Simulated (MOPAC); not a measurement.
# C3H6BN (SMILES CBCC#N), step by step, part 2 of 2

MOPAC 23.2.5. Earlier steps stand in the parts before.

**5. The triplet: the energy at PM6-DH+ (COSMO water) (run 4)**

calc.mop reads:

```
pm6-dh+ uhf eps=78.4 triplet disp 1scf threads=1 aux(precision=6)
job C3H6BN

C 0.000000 1 0.000000 1 0.000000 1
B 1.559924 1 0.000000 1 0.000000 1
C 2.316806 1 1.395640 1 0.000000 1
C 3.730988 1 1.211178 1 -0.025466 1
N 4.880984 1 1.043773 1 -0.046859 1
H -0.348716 1 -0.550087 1 -0.881382 1
H -0.457126 1 0.988483 1 -0.003023 1
H -0.349196 1 -0.546252 1 0.883559 1
H 2.183721 1 -1.004801 1 0.001285 1
H 1.947675 1 1.990916 1 -0.868766 1
H 1.975493 1 1.966770 1 0.896978 1
```

Command:

```
$ mopac calc.mop
```

calc.out:

```text
MOPAC v23.2.5
PM6-DH+ CALCULATION RESULTS
[...]
           Empirical Formula: C3 H6 N B  =    11 atoms
      MOLECULAR POINT GROUP   :   Cs
[...]
     SCF FIELD WAS ACHIEVED
[...]
                              SUM =        119.45812 KCAL/MOL = FINAL HEAT OF FORMATION
          VAN DER WAALS AREA      =        121.99 SQUARE ANGSTROMS
          TOTAL ENERGY            =       -678.94133 EV
          ELECTRONIC ENERGY       =       -718.32846 EV
          CORE-CORE REPULSION     =         39.38713 EV
          DIELECTRIC ENERGY       =         -0.47421 EV
          COSMO AREA              =        121.99 SQUARE ANGSTROMS
          COSMO VOLUME            =        106.77 CUBIC ANGSTROMS
          IONIZATION POTENTIAL    =          6.818099 EV
          ALPHA SOMO LUMO (EV)    =         -6.818  0.504
          BETA  SOMO LUMO (EV)    =        -11.411 -4.643
[...]
                             CARTESIAN COORDINATES
   1    C        0.000000000     0.000000000     0.000000000
   2    B        1.559924000     0.000000000     0.000000000
   3    C        2.316806000     1.395640000     0.000000000
   4    C        3.730988000     1.211178000    -0.025466000
   5    N        4.880984000     1.043773000    -0.046859000
   6    H       -0.348716000    -0.550087000    -0.881382000
   7    H       -0.457126000     0.988483000    -0.003023000
   8    H       -0.349196000    -0.546252000     0.883559000
   9    H        2.183721000    -1.004801000     0.001285000
  10    H        1.947675000     1.990916000    -0.868766000
  11    H        1.975493000     1.966770000     0.896978000
           Empirical Formula: C3 H6 N B  =    11 atoms
[...]
              NET ATOMIC CHARGES AND DIPOLE CONTRIBUTIONS
  ATOM NO.   TYPE          CHARGE      No. of ELECS.   s-Pop       p-Pop
    1          C          -0.436022        4.4360     1.08645     3.34957
    2          B          -0.543954        3.5440     1.13240     2.41156
    3          C          -0.203471        4.2035     1.08932     3.11415
    4          C           0.197465        3.8025     1.13038     2.67215
    5          N          -0.365654        5.3657     1.81448     3.55117
    6          H           0.162180        0.8378     0.83782
    7          H           0.201933        0.7981     0.79807
    8          H           0.162114        0.8379     0.83789
    9          H           0.386145        0.6139     0.61385
   10          H           0.218878        0.7811     0.78112
   11          H           0.220385        0.7796     0.77962
 DIPOLE           X         Y         Z       TOTAL
 POINT-CHG.    -4.172     0.368     0.095     4.189
 HYBRID        -0.485     0.114     0.003     0.499
 SUM           -4.657     0.482     0.098     4.683
[...]
                    (S**2)  =    2.007375
[...]
 * JOB ENDED NORMALLY *
[...]
```

Wall time 0.12 s (1 thread of Arm Neoverse N1, shared host).

**6. The triplet: a geometry optimisation at PM6-DH+ (COSMO water) (run 5)**

input.mop reads:

```
PM6-DH+ EPS=78.4 UHF CYCLES=200 TRIPLET GNORM=0.1 AUX(PRECISION=6) THREADS=1
C3H6BN optimise

C      0.000000 1     0.000000 1     0.000000 1
B      1.559924 1     0.000000 1     0.000000 1
C      2.316806 1     1.395640 1     0.000000 1
C      3.730988 1     1.211178 1    -0.025466 1
N      4.880984 1     1.043773 1    -0.046859 1
H     -0.348716 1    -0.550087 1    -0.881382 1
H     -0.457126 1     0.988483 1    -0.003023 1
H     -0.349196 1    -0.546252 1     0.883559 1
H      2.183721 1    -1.004801 1     0.001285 1
H      1.947675 1     1.990916 1    -0.868766 1
H      1.975493 1     1.966770 1     0.896978 1
```

Command:

```
$ mopac input.mop
```

input.out:

```text
MOPAC v23.2.5
PM6-DH+ CALCULATION RESULTS
[...]
 *  GNORM      - EXIT WHEN GRADIENT NORM DROPS BELOW 0.100
[...]
           Empirical Formula: C3 H6 N B  =    11 atoms
      MOLECULAR POINT GROUP   :   Cs
[...]
 CYCLE:     1 TIME:   0.086 TIME LEFT:  2.00D  GRAD.:   128.577 HEAT:  119.5271
[...]
 CYCLE:    34 TIME:   0.047 TIME LEFT:  2.00D  GRAD.:     1.057 HEAT:  85.66690
[...]
     SCF FIELD WAS ACHIEVED
[...]
          FINAL HEAT OF FORMATION =         85.66690 KCAL/MOL =     358.43030 KJ/MOL
          VAN DER WAALS AREA      =        123.26 SQUARE ANGSTROMS
          DIELECTRIC ENERGY       =         -0.58500 EV
          COSMO AREA              =        123.26 SQUARE ANGSTROMS
          COSMO VOLUME            =        107.73 CUBIC ANGSTROMS
          GRADIENT NORM           =          1.05683          =       0.31865 PER ATOM
          IONIZATION POTENTIAL    =          8.109706 EV
          ALPHA SOMO LUMO (EV)    =         -8.110  0.896
          BETA  SOMO LUMO (EV)    =        -11.574 -1.510
          NO. OF ALPHA ELECTRONS  =         14
          NO. OF BETA  ELECTRONS  =         12
          MOLECULAR WEIGHT        =         66.8971         POINT GROUP:  C1
[...]
                             CARTESIAN COORDINATES
   1    C        0.029207466    -0.188269105     0.032409687
   2    B        1.550978560     0.211162721    -0.349094633
   3    C        2.349744641     1.524856368     0.015373105
   4    C        3.740060028     1.199212460    -0.020345783
   5    N        4.867490401     0.918647283    -0.048898646
   6    H       -0.361936736    -0.754251764    -0.816829086
   7    H       -0.370152946     0.840146530     0.092702696
   8    H       -0.219521272    -0.706953681     0.961878598
   9    H        1.637651904    -0.741665019     0.504045972
  10    H        2.068638674     2.292498460    -0.744260808
  11    H        2.030918704     1.935319497     0.999357735
           Empirical Formula: C3 H6 N B  =    11 atoms
[...]
              NET ATOMIC CHARGES AND DIPOLE CONTRIBUTIONS
  ATOM NO.   TYPE          CHARGE      No. of ELECS.   s-Pop       p-Pop
    1          C          -0.500863        4.5009     1.10601     3.39485
    2          B          -0.168931        3.1689     1.24603     1.92290
    3          C          -0.430345        4.4303     1.08466     3.34568
    4          C           0.264748        3.7353     1.12488     2.61038
    5          N          -0.434381        5.4344     1.81699     3.61739
    6          H           0.190918        0.8091     0.80908
    7          H           0.215913        0.7841     0.78409
    8          H           0.186964        0.8130     0.81304
    9          H           0.247929        0.7521     0.75207
   10          H           0.215915        0.7841     0.78409
   11          H           0.212133        0.7879     0.78787
 DIPOLE           X         Y         Z       TOTAL
 POINT-CHG.    -6.333    -0.251     1.307     6.472
 HYBRID        -0.597     0.502     0.770     1.096
 SUM           -6.930     0.251     2.077     7.239
[...]
                    (S**2)  =    2.003210
[...]
 * JOB ENDED NORMALLY *
[...]
```

Run time: 0.47 s. Hardware: 1 thread of Arm Neoverse N1, shared host.

Steps, from the record of the run:

```
step  energy from the first frame kept (eV)  largest force (eV/Å)
   0                                 0.0000                4.5699
   2                                -0.3425                5.7873
   4                                -0.5287                0.7042
   6                                -0.6516                0.9651
   8                                -0.9499                2.2227
  10                                -1.0781                2.0301
  12                                -1.2294                0.8369
  14                                -1.3484                0.9141
  16                                -1.4267                0.2639
  18                                -1.4486                0.1737
  20                                -1.4609                0.1205
  22                                -1.4639                0.0561
  24                                -1.4644                0.0347
  26                                -1.4648                0.0430
  28                                -1.4670                0.0405
  30                                -1.4681                0.0378
  32                                -1.4678                0.0288
  33                                -1.4683                0.0268
```

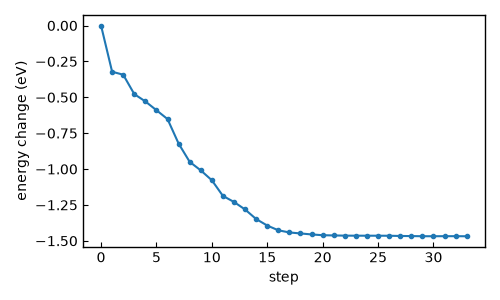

Energy along the run.

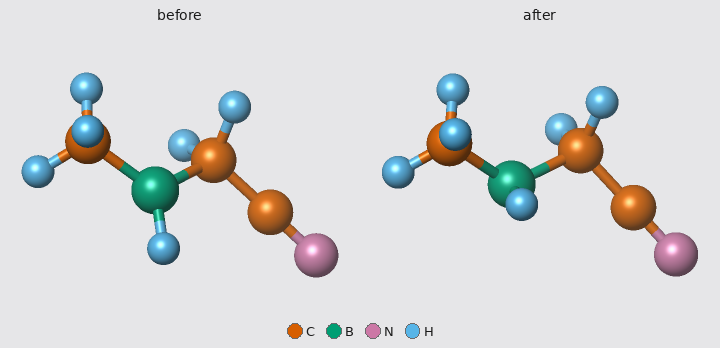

Before and after, at one scale.

After the run. Bond lengths: C1–B2 1.619 Å, B2–C3 1.580 Å, C3–C4 1.428 Å, C4–N5 1.162 Å, C1–H6 1.093 Å, C1–H7 1.105 Å, C1–H8 1.093 Å, B2–H9 1.282 Å, C3–H10 1.116 Å, C3–H11 1.113 Å. Some angles: C1–B2–C3 128.8°, B2–C3–C4 107.3°, C3–C4–N5 179.2°, C1–B2–H9 73.9°, C3–B2–H9 115.5°, B2–C1–H6 106.3°, B2–C1–H7 97.1°, B2–C1–H8 122.1°, B2–C3–H10 106.7°, B2–C3–H11 111.5°.

**7. Outcome**

The summary covers parts 1 to 2.

```
                                        quantity                  value
                   run 1, PM6-DH+: dipole moment                 5.98 D
                     run 1, PM6-DH+: HOMO energy              -11.09 eV
                     run 1, PM6-DH+: LUMO energy                0.40 eV
                   run 1, PM6-DH+: HOMO–LUMO gap               11.48 eV
               run 1, PM6-DH+: heat of formation          11.4 kcal/mol
      run 2, PM6-DH+: lowest harmonic wavenumber  157i cm⁻¹ (imaginary)
     run 2, PM6-DH+: highest harmonic wavenumber              2914 cm⁻¹
                    triplet, run 4: total energy           -24.95063 Eh
                   triplet, run 4: dipole moment                 4.68 D
      triplet, run 4: HOMO energy (over α and β)               -6.82 eV
      triplet, run 4: LUMO energy (over α and β)               -4.64 eV
               triplet, run 4: dispersion energy           -2.45 kJ/mol
               triplet, run 4: heat of formation         119.5 kcal/mol
                            triplet, run 4: ⟨S²⟩                  2.007
                   triplet, run 5: dipole moment                 7.24 D
      triplet, run 5: HOMO energy (over α and β)               -8.11 eV
      triplet, run 5: LUMO energy (over α and β)               -1.51 eV
               triplet, run 5: heat of formation          85.7 kcal/mol
                            triplet, run 5: ⟨S²⟩                  2.003
vertical energy of the triplet above the singlet               4.686 eV
```

What this shows: At this shape the triplet lies 4.69 eV (452 kJ/mol) above the singlet. The optimisation (run 1, PM6-DH+) took 54 steps and changed the energy by -0.364 eV. 1 mode is imaginary (lowest 157i cm⁻¹): a first-order saddle point. The optimisation (triplet, run 5) stopped short of its gradient threshold. The optimisation (triplet, run 5) took 33 steps and changed the energy by -1.468 eV.
